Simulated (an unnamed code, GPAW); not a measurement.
# A 7-layer slab of Ru(0001): work function by functional and basis

How far do functional and basis move the work function of a 7-layer slab of Ru(0001)?

Calculated with GPAW 26.7.0 and the unnamed code; unnamed-code plane waves; slab in vacuum with a dipole correction, relaxation, in the first sound run; inputs show where later runs differ.

## 1. Starting point

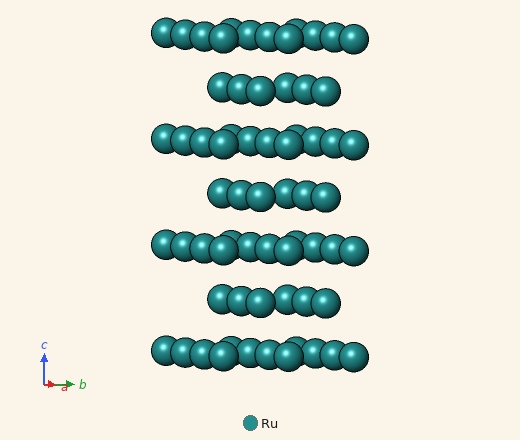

The starting structure, seen from the side, with the c axis up (ruthenium teal). 3×2×1 cells are drawn. Some periodic images of atoms are drawn too.

The cell holds 7 atoms: 7 Ru. Cell: a = 2.700 Å, b = 2.700 Å, c = 28.830 Å, α = 90.0°, β = 90.0°, γ = 60.0°. Vacuum lies along c.

## 2. Relaxation

The atoms are relaxed first, since the surface dipole, and with it the work function, follows the positions of the outer layers. The lowest 3 atoms are held at bulk positions and keep their forces.

The input, input.yaml:

```yaml
crystal:
  lattice:
    - [2.7, 0.0, 0.0]
    - [1.35, 2.3382685902, 0.0]
    - [0.0, 0.0, 28.8304]
  atoms:
    - { symbol: Ru, position: [0.0, 0.0, 0.2774848771] }
    - { symbol: Ru, position: [0.6666666667, 0.6666666667, 0.3516565847] }
    - { symbol: Ru, position: [0.0, 0.0, 0.4258282924] }
    - { symbol: Ru, position: [0.6666666667, 0.6666666667, 0.5] }
    - { symbol: Ru, position: [0.0, 0.0, 0.5741717076] }
    - { symbol: Ru, position: [0.6666666667, 0.6666666667, 0.6483434153] }
    - { symbol: Ru, position: [0.0, 0.0, 0.7225151229] }
kpoints:
  mp_grid: { grid: [13, 13, 1] }
hamiltonian:
  xc: pbe
scf:
  occupations: { method: fermi_dirac, width: 0.1 }
efield:
  axis: 3
  dipole_correction: true
  ramp_width: 0.05
relax:
  f_tol: 0.02
  max_steps: 60
  constraints: [{ sites: [0, 1, 2] }]
output:
  write_potential: true
  write_density: true
  volumetric_format: npy
```

Run with:

```console
$ dft run input.yaml --threads 4 --pin off --max-ram 8192MiB --backend cpu --events-out ev --progress --plain --runs-dir out
```

Numbers of over 12 decimals in the logs are rounded to 6 here.

Output:

```text
Engine: dft, aarch64-unknown-linux-gnu
Pseudopotentials: kind: paw
Pseudopotential: Ru, paw, valence charge 16, recommended cutoff 420 eV (normal), Ru.paw
Functional definition: PBE
  parameter kappa = 0.804
  parameter beta = 0.066725
  exchange = pbe_x(kappa = kappa, mu = beta*pi^2/3)
  correlation = pbe_c(beta = beta)
Crystal: 7 atoms, lattice volume = 182.016 Å³
Basis set: ecut = 420 eV, 3607 PW (Γ), exchange–correlation on 40×40×400 points (8 copies of the dense FFT grid, shifted against one another)
Bands: 68, of which v1, the nominal top of the filled ones, is band 56 counted from 1 (55 counted from 0)
Symmetry: 6 space group operations
k-points: 21 of 169 (time reversal used)
Non-local potential: Ru, projectors of the file, l = 0: 3, l = 1: 2, l = 2: 2, l = 3: 1
PAW form: soft (Blöchl's): semilocal exchange-correlation on the pseudo side does not see the compensation charge
PAW one-centre angular grid: Ru, 590 points (default); XC on 64 Gauss nodes
Initial density: superposition of atomic densities (neutral atoms: chi_scale 0, normalization atom), corrected by the library's trained network
Initial wavefunctions: pseudopotential atomic-orbital guess
Functional: x = pbe(κ = 0.804, μ = 0.219515), c = pbe(β = 0.066725)
SCF iter   1: F=—  HF=-41148.854941 eV  |F-HF|=—  |Δ(HF+E_count)|=         —  Δρ=1.35e-2  dr2=5.72e0  ethr=1.77e-3  p=0.000 e·Å  D=1.16e-14 V/Å  ΔV_dip=-0.00 eV  dr2_dipole=1.45e-5  V_vac-E_F(+/−)=4.63/4.63 eV  ⟨swp⟩=7.4  Hψ=5787  notcnv=0  defer=2
efield: sawtooth ramp at fractional position 0.9750 (placed from the atoms, in the widest stretch of the axis that holds none; the zero of the levels goes with the place), width 0.0500; the density the first Hamiltonian is built on has a dipole p = 0.000 e·Å; the dipole correction subtracts the counter field D = 1.16e-14 V/Å, which shifts the + side's vacuum level by -0.00 eV against the − side's; the planar-averaged density in the ramp window peaks in size at 7.7e-6 e/Å³
preconditioner: auto → LDOS  [metal: Δε(μ)=0.006 eV  Ē_g=4.887 eV  σ=0.100 eV  W_gap=0.02  n_scr=22 (ndim 8)  ℏωp=20.6 eV  f_vac=0.436  D(μ)=7.63/eV (n_scr^D=54)  β→1.0]
SCF iter   2: F=—  HF=-41148.803296 eV  |F-HF|=—  |Δ(HF+E_count)|=   5.16e-2  Δρ=3.49e-3  dr2=4.49e-2  ethr=1.77e-3  p=0.000 e·Å  D=2.90e-5 V/Å  ΔV_dip=-0.00 eV  dr2_dipole=5.40e-6  V_vac-E_F(+/−)=4.97/4.97 eV  ⟨swp⟩=1.0  Hψ=1660  notcnv=0  defer=3
SCF iter   3: F=—  HF=-41148.799825 eV  |F-HF|=—  |Δ(HF+E_count)|=   3.47e-3  Δρ=1.38e-3  dr2=1.42e-2  ethr=4.01e-5  p=-0.000 e·Å  D=-1.95e-6 V/Å  ΔV_dip=0.00 eV  dr2_dipole=1.84e-7  V_vac-E_F(+/−)=5.03/5.03 eV  ⟨swp⟩=2.4  Hψ=2393  notcnv=0  defer=4
SCF iter   4: F=—  HF=-41148.799106 eV  |F-HF|=—  |Δ(HF+E_count)|=   7.20e-4  Δρ=3.16e-4  dr2=6.48e-4  ethr=1.26e-5  p=0.000 e·Å  D=3.79e-6 V/Å  ΔV_dip=-0.00 eV  dr2_dipole=5.96e-9  V_vac-E_F(+/−)=5.05/5.05 eV  ⟨swp⟩=1.5  Hψ=1538  notcnv=0  defer=4
SCF iter   5: F=—  HF=-41148.799066 eV  |F-HF|=—  |Δ(HF+E_count)|=   3.94e-5  Δρ=7.60e-5  dr2=1.87e-5  ethr=5.78e-7  p=0.000 e·Å  D=1.68e-6 V/Å  ΔV_dip=-0.00 eV  dr2_dipole=3.10e-10  V_vac-E_F(+/−)=5.06/5.06 eV  ⟨swp⟩=2.1  Hψ=2036  notcnv=0  defer=4
SCF iter   6: F=-41148.799063 eV  HF=-41148.799066 eV  |F-HF|=3.23e-6  |Δ(HF+E_count)|=   3.71e-7  Δρ=2.80e-5  dr2=5.21e-6  ethr=8.93e-9  p=0.000 e·Å  D=7.46e-7 V/Å  ΔV_dip=-0.00 eV  dr2_dipole=1.99e-9  V_vac-E_F(+/−)=5.07/5.07 eV  ⟨swp⟩=14.0  Hψ=14284  notcnv=0
SCF 1 converged in 6 iterations: F = -41148.799063 eV  dr2 = 5.21e-6
  greatest PAW one-centre occupation: 0.998 electrons in one spin orbital (limit 2), on the Ru atom at site 0 (counted from 0), in its partial waves of l = 0
relax step   1: F+E_penalty+E_count = -41148.79906256 eV  Δ(F+E_penalty+E_count) = +0.000e0 eV  max|allowed force component| = 6.413e-1 eV/Å  Δτ_max = 0.0000 Å  (6 SCF iters, dr2 threshold 1.00e-5 eV, accepted)
Initial density: handed on by an earlier stage of this run
Initial wavefunctions: those handed on with the density
iter 1 solved again at ethr=2.94e-4 eV; its pass at ethr=3.10e-3 eV (dr2=3.30e-1 eV) is discarded
SCF iter   1: F=—  HF=-41148.841130 eV  |F-HF|=—  |Δ(HF+E_count)|=         —  Δρ=7.50e-3  dr2=3.13e-1  ethr=2.94e-4  p=0.000 e·Å  D=1.36e-6 V/Å  ΔV_dip=-0.00 eV  dr2_dipole=1.21e-2  V_vac-E_F(+/−)=5.06/5.06 eV  ⟨swp⟩=1.6  Hψ=4493  notcnv=0  defer=7
efield: sawtooth ramp at fractional position 0.9750 (handed on by an earlier solve), width 0.0500; the density the first Hamiltonian is built on has a dipole p = 0.000 e·Å; the dipole correction subtracts the counter field D = 1.36e-6 V/Å, which shifts the + side's vacuum level by -0.00 eV against the − side's; the planar-averaged density in the ramp window peaks in size at 1.8e-6 e/Å³
preconditioner: auto → LDOS  [metal: Δε(μ)=0.007 eV  Ē_g=4.891 eV  σ=0.100 eV  W_gap=0.02  n_scr=22 (ndim 8)  ℏωp=20.6 eV  f_vac=0.435  D(μ)=7.57/eV (n_scr^D=54)  β→1.0]
SCF iter   2: F=—  HF=-41148.827766 eV  |F-HF|=—  |Δ(HF+E_count)|=   1.34e-2  Δρ=4.23e-3  dr2=5.25e-2  ethr=2.79e-4  p=0.003 e·Å  D=3.18e-3 V/Å  ΔV_dip=-0.09 eV  dr2_dipole=1.38e-2  V_vac-E_F(+/−)=4.98/5.08 eV  ⟨swp⟩=2.2  Hψ=2451  notcnv=0  defer=7
SCF iter   3: F=—  HF=-41148.819569 eV  |F-HF|=—  |Δ(HF+E_count)|=   8.20e-3  Δρ=1.70e-3  dr2=5.98e-3  ethr=4.69e-5  p=0.001 e·Å  D=1.40e-3 V/Å  ΔV_dip=-0.04 eV  dr2_dipole=2.80e-4  V_vac-E_F(+/−)=5.03/5.07 eV  ⟨swp⟩=3.2  Hψ=3264  notcnv=0  defer=7
SCF iter   4: F=—  HF=-41148.817893 eV  |F-HF|=—  |Δ(HF+E_count)|=   1.68e-3  Δρ=3.00e-4  dr2=2.21e-4  ethr=5.34e-6  p=0.002 e·Å  D=2.12e-3 V/Å  ΔV_dip=-0.06 eV  dr2_dipole=2.37e-6  V_vac-E_F(+/−)=5.01/5.08 eV  ⟨swp⟩=2.5  Hψ=2371  notcnv=0  defer=7
SCF iter   5: F=—  HF=-41148.817865 eV  |F-HF|=—  |Δ(HF+E_count)|=   2.76e-5  Δρ=6.82e-5  dr2=3.84e-5  ethr=1.98e-7  p=0.002 e·Å  D=2.25e-3 V/Å  ΔV_dip=-0.06 eV  dr2_dipole=9.54e-6  V_vac-E_F(+/−)=5.01/5.08 eV  ⟨swp⟩=2.8  Hψ=2860  notcnv=0  defer=7
SCF iter   6: F=-41148.817860 eV  HF=-41148.817865 eV  |F-HF|=4.98e-6  |Δ(HF+E_count)|=   2.55e-7  Δρ=2.62e-5  dr2=5.49e-6  ethr=2.29e-8  p=0.002 e·Å  D=2.35e-3 V/Å  ΔV_dip=-0.07 eV  dr2_dipole=1.02e-6  V_vac-E_F(+/−)=5.01/5.08 eV  ⟨swp⟩=13.7  Hψ=13749  notcnv=0
SCF 2 converged in 6 iterations: F = -41148.817860 eV  dr2 = 5.49e-6
  greatest PAW one-centre occupation: 0.998 electrons in one spin orbital (limit 2), on the Ru atom at site 6 (counted from 0), in its partial waves of l = 0
relax step   2: F+E_penalty+E_count = -41148.81786033 eV  Δ(F+E_penalty+E_count) = -1.880e-2 eV  max|allowed force component| = 3.264e-1 eV/Å  Δτ_max = 0.1029 Å  (6 SCF iters, dr2 threshold 2.57e-5 eV, accepted)
SCF iter   1: F=—  HF=-41148.828325 eV  |F-HF|=—  |Δ(HF+E_count)|=         —  Δρ=2.59e-3  dr2=4.48e-2  ethr=3.50e-4  p=0.002 e·Å  D=2.35e-3 V/Å  ΔV_dip=-0.07 eV  dr2_dipole=1.08e-2  V_vac-E_F(+/−)=5.01/5.08 eV  ⟨swp⟩=2.6  Hψ=2554  notcnv=0  defer=7
efield: sawtooth ramp at fractional position 0.9750 (handed on by an earlier solve), width 0.0500; the density the first Hamiltonian is built on has a dipole p = 0.002 e·Å; the dipole correction subtracts the counter field D = 2.35e-3 V/Å, which shifts the + side's vacuum level by -0.07 eV against the − side's; the planar-averaged density in the ramp window peaks in size at 1.3e-6 e/Å³
preconditioner: auto → LDOS  [metal: Δε(μ)=0.020 eV  Ē_g=4.884 eV  σ=0.100 eV  W_gap=0.05  n_scr=22 (ndim 8)  ℏωp=20.6 eV  f_vac=0.435  D(μ)=7.64/eV (n_scr^D=54)  β→1.0]
SCF iter   2: F=—  HF=-41148.826676 eV  |F-HF|=—  |Δ(HF+E_count)|=   1.65e-3  Δρ=1.38e-3  dr2=5.68e-3  ethr=4.00e-5  p=0.002 e·Å  D=1.65e-3 V/Å  ΔV_dip=-0.05 eV  dr2_dipole=1.39e-3  V_vac-E_F(+/−)=5.03/5.07 eV  ⟨swp⟩=2.4  Hψ=2300  notcnv=0  defer=7
SCF iter   3: F=—  HF=-41148.826089 eV  |F-HF|=—  |Δ(HF+E_count)|=   5.87e-4  Δρ=9.73e-4  dr2=2.65e-3  ethr=5.08e-6  p=0.002 e·Å  D=2.13e-3 V/Å  ΔV_dip=-0.06 eV  dr2_dipole=5.25e-4  V_vac-E_F(+/−)=5.01/5.07 eV  ⟨swp⟩=3.0  Hψ=2907  notcnv=0  defer=7
SCF iter   4: F=—  HF=-41148.825582 eV  |F-HF|=—  |Δ(HF+E_count)|=   5.08e-4  Δρ=8.57e-5  dr2=3.68e-5  ethr=2.37e-6  p=0.002 e·Å  D=1.88e-3 V/Å  ΔV_dip=-0.05 eV  dr2_dipole=4.55e-7  V_vac-E_F(+/−)=5.02/5.07 eV  ⟨swp⟩=2.8  Hψ=2555  notcnv=0  defer=7
SCF iter   5: F=-41148.825575 eV  HF=-41148.825575 eV  |F-HF|=7.04e-8  |Δ(HF+E_count)|=   6.62e-6  Δρ=2.75e-5  dr2=1.50e-6  ethr=5.94e-9  p=0.002 e·Å  D=1.86e-3 V/Å  ΔV_dip=-0.05 eV  dr2_dipole=4.92e-9  V_vac-E_F(+/−)=5.02/5.07 eV  ⟨swp⟩=14.4  Hψ=15258  notcnv=0
SCF 3 converged in 5 iterations: F = -41148.825575 eV  dr2 = 1.50e-6
  Residual-converged pass: ⟨swp⟩=1.0  Hψ=1512  notcnv=0  max |occ|·‖R‖ = 7.0e-9 eV (tolerance 1.0e-8 eV)  dr2=1.50e-6  dr2_onsite=5.25e-8  max |Δocc| = 8.8e-11
relax step   3: F+E_penalty+E_count = -41148.82557499 eV  Δ(F+E_penalty+E_count) = -7.715e-3 eV  max|allowed force component| = 1.138e-2 eV/Å  Δτ_max = 0.0352 Å  (5 SCF iters, dr2 threshold 6.66e-6 eV, accepted)
iter 1 solved again at ethr=1.33e-9 eV; its pass at ethr=3.10e-3 eV (dr2=1.49e-6 eV) is discarded
SCF iter   1: F=—  HF=-41148.825589 eV  |F-HF|=—  |Δ(HF+E_count)|=         —  Δρ=2.74e-5  dr2=1.49e-6  ethr=1.33e-9  p=0.002 e·Å  D=1.86e-3 V/Å  ΔV_dip=-0.05 eV  dr2_dipole=5.17e-9  V_vac-E_F(+/−)=5.02/5.07 eV  ⟨swp⟩=1.3  Hψ=3492  notcnv=0  defer=7
efield: sawtooth ramp at fractional position 0.9750 (handed on by an earlier solve), width 0.0500; the density the first Hamiltonian is built on has a dipole p = 0.002 e·Å; the dipole correction subtracts the counter field D = 1.86e-3 V/Å, which shifts the + side's vacuum level by -0.05 eV against the − side's; the planar-averaged density in the ramp window peaks in size at 1.3e-6 e/Å³
preconditioner: auto → LDOS  [metal: Δε(μ)=0.019 eV  Ē_g=4.884 eV  σ=0.100 eV  W_gap=0.05  n_scr=22 (ndim 8)  ℏωp=20.6 eV  f_vac=0.435  D(μ)=7.64/eV (n_scr^D=54)  β→1.0]
SCF iter   2: F=—  HF=-41148.825576 eV  |F-HF|=—  |Δ(HF+E_count)|=   1.22e-5  Δρ=1.73e-5  dr2=1.45e-6  ethr=1.33e-9  p=0.002 e·Å  D=1.81e-3 V/Å  ΔV_dip=-0.05 eV  dr2_dipole=1.74e-9  V_vac-E_F(+/−)=5.02/5.07 eV  ⟨swp⟩=2.2  Hψ=2380  notcnv=0  defer=7
SCF iter   3: F=—  HF=-41148.825576 eV  |F-HF|=—  |Δ(HF+E_count)|=   3.49e-7  Δρ=6.20e-6  dr2=1.89e-7  ethr=1.29e-9  p=0.002 e·Å  D=1.81e-3 V/Å  ΔV_dip=-0.05 eV  dr2_dipole=8.90e-10  V_vac-E_F(+/−)=5.02/5.07 eV  ⟨swp⟩=2.1  Hψ=2223  notcnv=0  defer=7
SCF iter   4: F=-41148.825576 eV  HF=-41148.825576 eV  |F-HF|=1.41e-9  |Δ(HF+E_count)|=   2.91e-8  Δρ=1.56e-6  dr2=1.17e-8  ethr=8.93e-11  p=0.002 e·Å  D=1.79e-3 V/Å  ΔV_dip=-0.05 eV  dr2_dipole=1.10e-10  V_vac-E_F(+/−)=5.02/5.07 eV  ⟨swp⟩=11.9  Hψ=11364  notcnv=0
SCF 4 converged in 4 iterations: F = -41148.825576 eV  dr2 = 1.17e-8
relax step   4: F+E_penalty+E_count = -41148.82557598 eV  Δ(F+E_penalty+E_count) = -9.910e-7 eV  max|allowed force component| = 1.168e-2 eV/Å  Δτ_max = 0.0000 Å  (4 SCF iters, accepted)
NSCF: frozen V_eff on 21 k-points
the search or the solves at the SCF's close seem to have found levels that the self-consistency loop had missed (the run counts 1). By its estimate they hold 1.18e-7 electrons. The energies and the density leave them out; if the run goes on with those levels, later outputs use occupations computed again with them
WARN: The output density's exchange-correlation potential varies sharply where the density is thin. Do not read a vacuum level from v_tot or v_xc, or from such a field of the output density. On a cell that repeats whose density bears no net charge and no dipole along the vacuum's axis use v_es (v_loc + v_h of the components); under efield.dipole_correction with no amplitude use v_es + v_field, which holds any externa [...]
SCF converged after 4 iterations
Free energy (F): -41148.825576 eV
Harris-Foulkes:  -41148.825576 eV  (|F-HF|=1.41e-9)
Internal energy: -41148.577819 eV  (E = F + TS)
E sigma→0 (E₀):  -41148.701697 eV
Entropy (-TS):   -0.247757 eV (-35.394 meV/atom)
Fermi energy:    9.931879 eV
Dipole field:    D = 0.001778 V/Å  (p = 0.001789 e·Å, saw-weighted, corrected)
Work function:   Φ+ = 5.0220 eV   Φ− = 5.0733 eV
Levels:          The Fermi level and band energies are counted from a zero that moves with the ramp; work functions are not
--- Per-component energies (eV) ---
  E_band       = -1884.549217
  E_kinetic    = 3596.799562
  E_local      = -209805.943798  (includes V_loc(G=0)·N_el)
  E_nonlocal   = 2403.112528
  E_hartree    = 102572.586374
  E_xc         = -1331.359709
  E_vxc        = -1671.123689  (∫ρ·V_xc dr)
  E_paw        = -24225.668081  (= ΣΔE_a)
  E_vpaw       = -1552.581925  (= ΣTr[D̂ρ^β])
  E_aug_tail   = -0.001359  (compensation charges beyond the density's cutoff)
  E_efield     = 0.000002  (sawtooth field / dipole correction)
  E_vefield    = -0.004521  (∫n·V_field dr)
  E_ewald      = 85641.896663
  E_smearing   = -0.247757  (= −TS)
  E_closure    = -0.000000  (closes the sum)
  Σ components = -41148.825576   (vs F -41148.825576, Δ=0.00e0)
--- Forces (eV/Å), atoms counted from 1 ---
  atom   1  Ru     0.00000000    -0.00000000     0.54598529
  atom   2  Ru    -0.00000000    -0.00000000    -0.58866085
  atom   3  Ru     0.00000000     0.00000000     0.04056686
  atom   4  Ru     0.00000000    -0.00000000     0.01008498
  atom   5  Ru     0.00000000     0.00000000    -0.01168367
  atom   6  Ru    -0.00000000    -0.00000000    -0.00332312
  atom   7  Ru    -0.00000000    -0.00000000     0.00700166
  max |Σ_I F_I| component: 2.88e-5 eV/Å
--- Band table (eV; the first three rows and the last of 21) ---
  k-point 0: bands = [... 52 lower, 7.9972, 8.2338, 8.8278, 8.8278, 9.3008, 9.3008, 9.4321, 9.9419, ... 8 higher]
  k-point 1: bands = [... 52 lower, 8.1534, 8.2420, 8.6546, 8.7478, 9.0651, 9.2081, 9.2430, 9.7647, ... 8 higher]
  k-point 2: bands = [... 52 lower, 8.1964, 8.2509, 8.5893, 8.6473, 8.7851, 8.7885, 9.2171, 9.2623, ... 8 higher]
  k-point 20: bands = [... 52 lower, 8.7867, 9.3586, 10.2279, 10.4947, 10.5340, 10.7615, 10.9831, 11.0160, ... 8 higher]
--- Relaxed structure (4 steps of the walk, 4 accepted, 0 SCFs on fresh bases) ---
  F+E_penalty+E_count = -41148.82557598 eV   max|allowed force component| = 1.168e-2 eV/Å
  atoms:
    - { symbol: Ru, position: [0, 0, 0.277485] }
    - { symbol: Ru, position: [0.666667, 0.666667, 0.351657] }
    - { symbol: Ru, position: [0, 0, 0.425828] }
    - { symbol: Ru, position: [0.666667, 0.666667, 0.500923] }
    - { symbol: Ru, position: [2.2258552984002963e-18, 0, 0.576049] }
    - { symbol: Ru, position: [0.666667, 0.666667, 0.650806] }
    - { symbol: Ru, position: [2.9653595913178114e-19, 0, 0.722765] }
```

It took 20 s on 4 threads of Arm Neoverse V2, shared host; peak memory 0.64 GiB.

Step by step:

| step | energy less that of the first step (eV) | largest force component (eV/Å) |
| --- | --- | --- |
| 1 | 0.0000 | 0.6413 |
| 2 | -0.0188 | 0.3264 |
| 3 | -0.0265 | 0.0114 |
| 4 | -0.0265 | 0.0117 |

The run keeps the 6 symmetry operations that it works with, so distortions that break them were not tested.

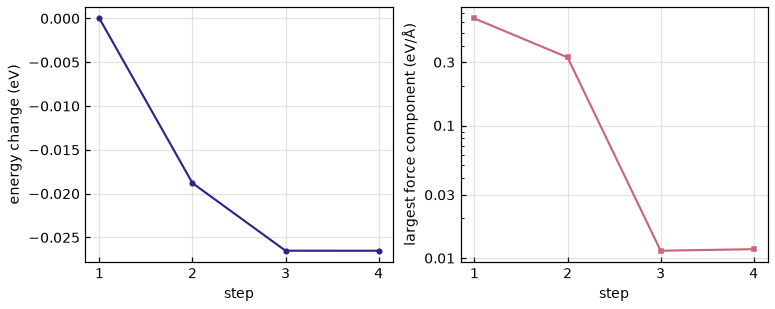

Energy and largest force along the relaxation.

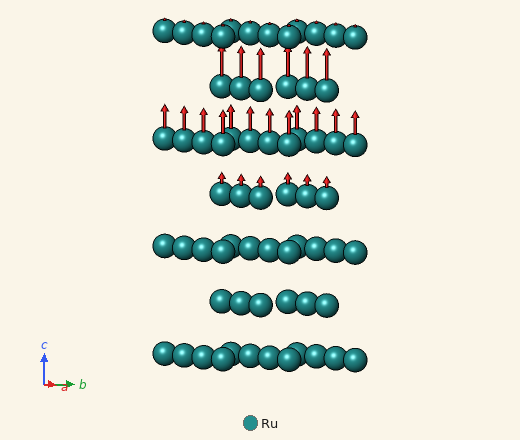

Displacements in the relaxation, exaggerated; the longest in the cell stands for 0.07 Å. 3×2×1 cells are drawn. Some periodic images of atoms are drawn too.

The atoms that moved most (Å):

| atom | dx | dy | dz | length |
| --- | --- | --- | --- | --- |
| Ru6 | 0.000 | 0.000 | 0.071 | 0.071 |
| Ru5 | 0.000 | 0.000 | 0.054 | 0.054 |
| Ru4 | 0.000 | 0.000 | 0.027 | 0.027 |
| Ru7 | 0.000 | 0.000 | 0.007 | 0.007 |

The relaxed structure:

```
Ru
1.0
     2.70000    0.00000    0.00000
     1.35000    2.33827    0.00000
     0.00000    0.00000   28.83040
Ru
7
Cartesian
  0.0000 0.0000 8.0000
  2.7000 1.5588 10.1384
  0.0000 0.0000 12.2768
  2.7000 1.5588 14.4418
  0.0000 0.0000 16.6077
  2.7000 1.5588 18.7630
  0.0000 0.0000 20.8376
```

Numbers from this step:

- free energy: -41148.8256 eV
- smearing term TS: 0.2478 eV
- symmetry operations: 6
- upper work function: 5.022 eV
- lower work function: 5.073 eV
- dipole along the normal: 0.001789 e·Å
- dipole field: 0.001778 V/Å
- vacuum level above: 14.95 eV
- vacuum level below: 15.01 eV

The electrostatic potential energy of an electron (with the applied field's), less the Fermi level, planar mean oscillates, so the rows of the table below give means over windows of 2.16 Å about each position, cut where the curve ends. Its maxima inside the range that stand out by 2 % of the span (Å: eV): 9.1: -1.84, 11.2: -2.06, 13.4: -1.77, 15.6: -1.75, 17.7: -1.94, 19.7: -2.70. Its minima: 8.1: -28.2, 10.1: -28.7, 12.3: -28.7, 14.4: -28.7, 16.6: -28.7, 18.7: -28.9, 20.9: -28.3.

Electrostatic potential energy of an electron (with the applied field's), less the Fermi level, planar mean against z; means over each step:

| z (Å) | electrostatic potential energy of an electron (with the applied field's), less the Fermi level, planar mean (eV) |
| --- | --- |
| 1.08 | 5.07 |
| 3.24 | 5.07 |
| 5.40 | 4.82 |
| 7.56 | -12.7 |
| 9.72 | -14.8 |
| 11.88 | -14.8 |
| 14.04 | -14.6 |
| 16.20 | -14.6 |
| 18.36 | -14.8 |
| 20.52 | -14.8 |
| 22.68 | 3.23 |
| 24.84 | 5.01 |
| 27.00 | 5.02 |

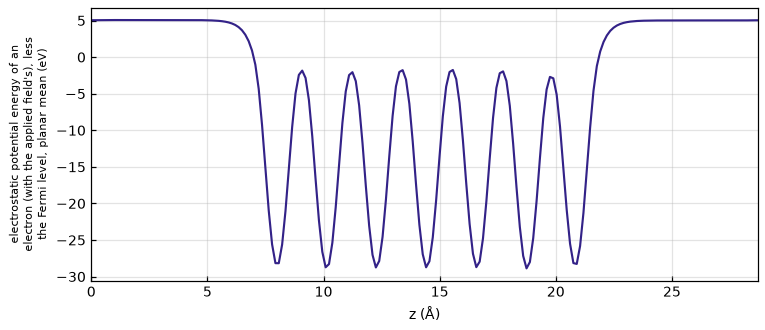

Electrostatic potential energy of an electron (with the applied field's), less the Fermi level, planar mean, plotted against z.

The valence density, planar mean oscillates, so the rows of the table below give means over windows of 2.16 Å about each position, cut where the curve ends. Its maxima inside the range that stand out by 2 % of the span (Å: e/Å³): 8.1: 2.18, 10.1: 2.21, 12.3: 2.21, 14.4: 2.20, 16.6: 2.21, 18.7: 2.22, 20.9: 2.19. Its minima: 9.1: 0.375, 11.2: 0.375, 13.4: 0.361, 15.6: 0.360, 17.7: 0.367, 19.7: 0.414.

Table of valence density, planar mean by z; means over each step:

| z (Å) | valence density, planar mean (e/Å³) |
| --- | --- |
| 3.24 | 3.8e-5 |
| 5.40 | 0.00891 |
| 7.56 | 1.06 |
| 9.72 | 1.18 |
| 11.88 | 1.18 |
| 14.04 | 1.17 |
| 16.20 | 1.17 |
| 18.36 | 1.18 |
| 20.52 | 1.19 |
| 22.68 | 0.0705 |
| 24.84 | 2.7e-4 |
| 27.00 | 0 |

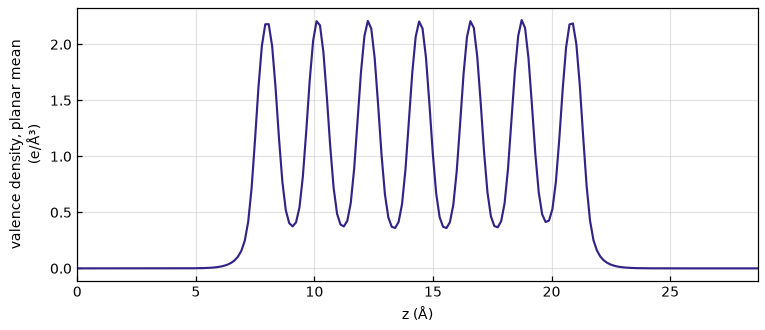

Valence density, planar mean against z.

The relaxation lowered the energy of the cell by 0.0265 eV.

(Part 1 of 3 ends here.)

[Logs are printed without paths, hosts, clocks, repeated set-up lines and the standing remarks that a program may print on its own settings, such as how far it seeks lower states.]

[Hosts, paths, dates, database ids (printed as entryN), source tags and the programs' standing remarks are cut or masked in the printed files.]
